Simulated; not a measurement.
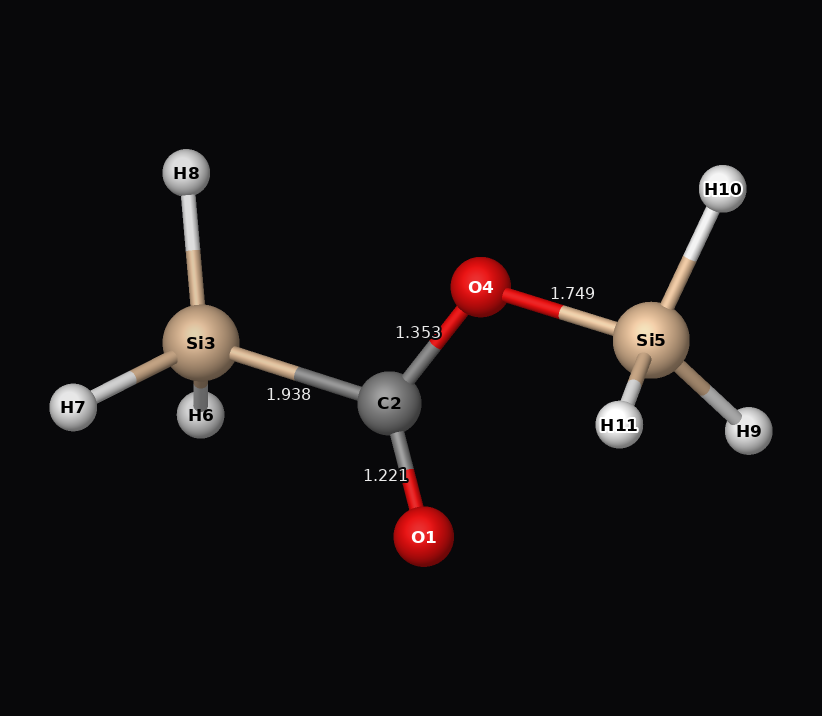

The numbers beside the sticks are distances in Å. Sticks don't show bond order. The computed structure is the end point of a PBE-D4/def2-SVP optimisation. No frequency run is at hand to confirm it as a minimum.

Assign a bond order to each marked bond.

Answer. O1–C2 double; C2–Si3 single; C2–O4 single; O4–Si5 single.

Write the SMILES.

Answer. O=C([SiH3])O[SiH3]

The run behind this (11 atoms in its input) took 11 s (wall time) on 4 threads of Arm Neoverse V1. The host was shared, and the program was a development build.
